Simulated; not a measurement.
GaH₃O: several calculations on one system

Part 1: Relaxation

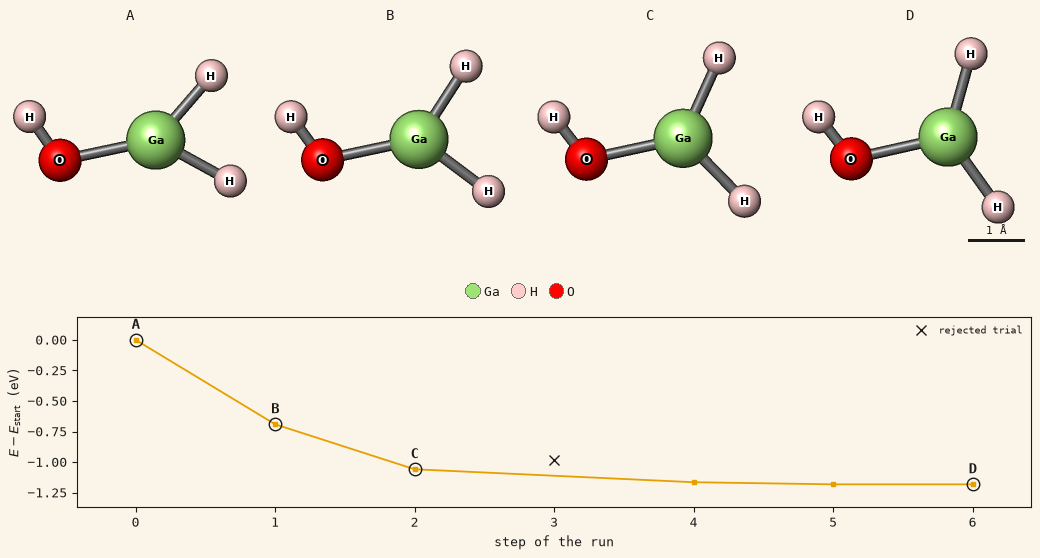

Frames of a relaxation of GaH3O, marked on the history of the run. A ball-and-stick model, seen face on.

The run was meant to prepare an end point of a later path (reaction) calculation, from a guessed geometry; whether the relaxed structure still is that end point isn't judged here.

All numbers below come from RKS B3LYP-D4/def2-SVP. Set-up: no spin polarisation; force threshold 0.03 eV/Å; at most 50 steps.

Q: What happens along the run?

A: An H atom moves most after the best rigid fit: 0.54 Å. By element the largest moves are H 0.54 Å, Ga 0.23 Å, O 0.21 Å. Among the contacts that change: Ga–H 1.546 → 1.570 Å, Ga–O 1.771 → 1.794 Å. Bond angles that change, for instance: H–Ga–H 78.0° → 129.0°, H–Ga–O 139.2° → 112.9°, H–Ga–O 142.8° → 118.1°. After 5 accepted moves (6 points after the start) the energy has fallen by 1.182 eV. Largest force component: 2 eV/Å at the start, 0.0051 eV/Å at the end. The line search rejected the trial step at point 3 of the run, counted from 0. Cost: 6.4 s on 1 thread of Intel(R) Xeon(R) 6975P-C (Granite Rapids) (shared host), peak memory 0.13 GiB. From step 0 to 1: H atoms move most (0.20 Å), energy −0.691 eV. From step 1 to 2: H atoms move most (0.20 Å), energy −0.368 eV. From step 2 to 6: an H atom moves most (0.17 Å), energy −0.123 eV.

| step | E − E(0), eV | largest force component, eV/Å | note |
| --- | --- | --- | --- |
| 0 | 0.0000 | 2.0292 |  |
| 1 | -0.6908 | 1.0983 |  |
| 2 | -1.0588 | 0.7935 |  |
| 3 | -0.9806 | 1.4963 | rejected |
| 4 | -1.1650 | 0.1907 |  |
| 5 | -1.1822 | 0.0461 |  |
| 6 | -1.1823 | 0.0051 |  |

Part 2: Relaxation

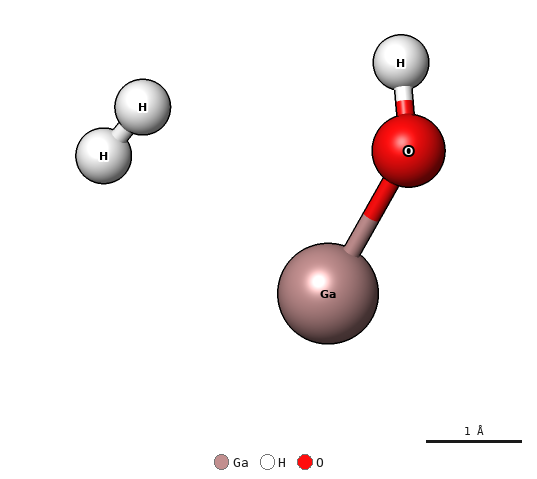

GaH$_{3}$O, before the relaxation. The picture is a ball-and-stick view, seen face on.

The run was meant to prepare an end point of a later path (reaction) calculation, from a guessed geometry; whether the relaxed structure still is that end point isn't judged here.

Computed with RKS B3LYP-D4/def2-SVP.

Input file:
```yaml
crystal:
  periodic: [false, false, false]
  atoms:
    - { symbol: Ga, position_ang: [-0.242574, 1.07466, -0.939491] }
    - { symbol: H, position_ang: [0.955309, -0.524473, 0.983148] }
    - { symbol: H, position_ang: [1.532203, -0.131818, 0.817663] }
    - { symbol: O, position_ang: [-1.484986, -0.160272, -0.466229] }
    - { symbol: H, position_ang: [-1.431652, -1.104798, -0.280091] }
basis:
  gaussian: { orbitals: def2-SVP }
hamiltonian:
  xc: b3lyp
  dispersion: d4
relax:
  f_tol: 0.03
  max_steps: 50
output:
  orbitals: {}
```

Launched with:
```bash
dft run input.yaml --threads 1 --pin off --max-ram 2048MiB --backend cpu --events-out ev --progress --plain --runs-dir out
```

**What does the optimiser find from here?**

The largest move after the best rigid fit is that of Ga1, 1.27 Å. Largest moves by element: Ga 1.27 Å, H 0.85 Å, O 0.68 Å. Among the contacts that change: H2–H3 0.717 → 0.764 Å. Over 15 accepted moves (18 points after the start) the energy falls by 3.75 kcal/mol. Largest force component: 1.5 eV/Å at the start, 0.0057 eV/Å at the end. The line search rejected the trial steps at points 7, 12, 14 of the run, counted from 0. The forces were under the threshold at step 13 (counted from 0), but the run went on from there.

The structure at the end:

```xyz
5

Ga   -1.3178    1.3011   -1.5815
H     1.0623   -0.5217    0.9343
H     1.6292   -0.7470    1.3937
O    -0.8158   -0.0229   -0.4446
H    -1.2297   -0.8562   -0.1869
```

After the run, drawn alike:

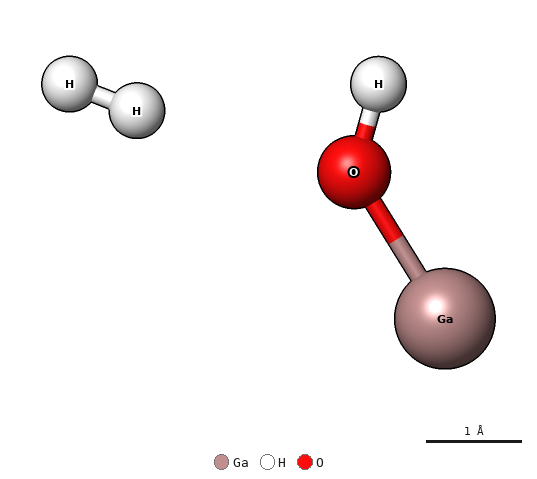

Limits of the set-up: the start holds two separate molecules, 2.8 Å apart at their closest, whose relative position is a soft coordinate.

Part 3: Path

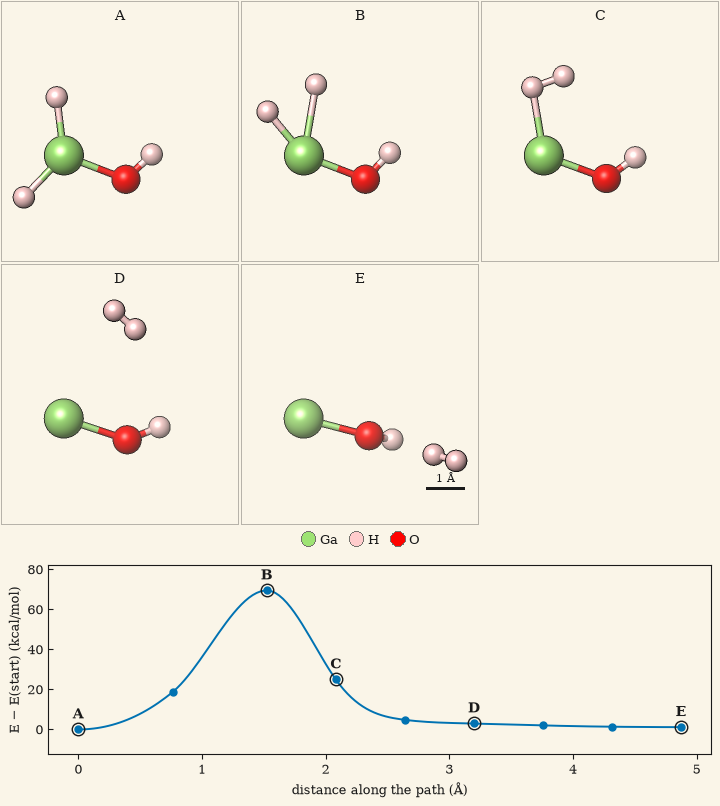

NEB run on GaH₃O. Images are numbered from 0 (start) to 8 (end). Frames A to E are images 0, 2, 3, 5, 8. A ball-and-stick model, seen face on.

All numbers below come from RKS B3LYP-D4/def2-SVP. Run with 7 movable images; climbing image; force threshold 0.03 eV/Å; iteration limit 60; starting path through a guess of the saddle point.

Q: Describe the mechanism and the energy profile.

A: Breaking: 2 Ga–H (1.56–1.57 → 3.91–4.66 Å). Forming: H–H (2.83 → 0.76 Å). The energy climbs by 69.5 kcal/mol to image 2 and then falls by 68.3 kcal/mol, so the end point sits at +1.2 kcal/mol. The band converged in 26 iterations, with a climbing image at the top. At the top, the vibrational analysis gives one imaginary mode (1424i cm⁻¹), as a transition state must have.

Cost: 2.4 min on 1 thread of Intel(R) Xeon(R) 6975P-C (Granite Rapids) (shared host), peak memory 0.14 GiB.
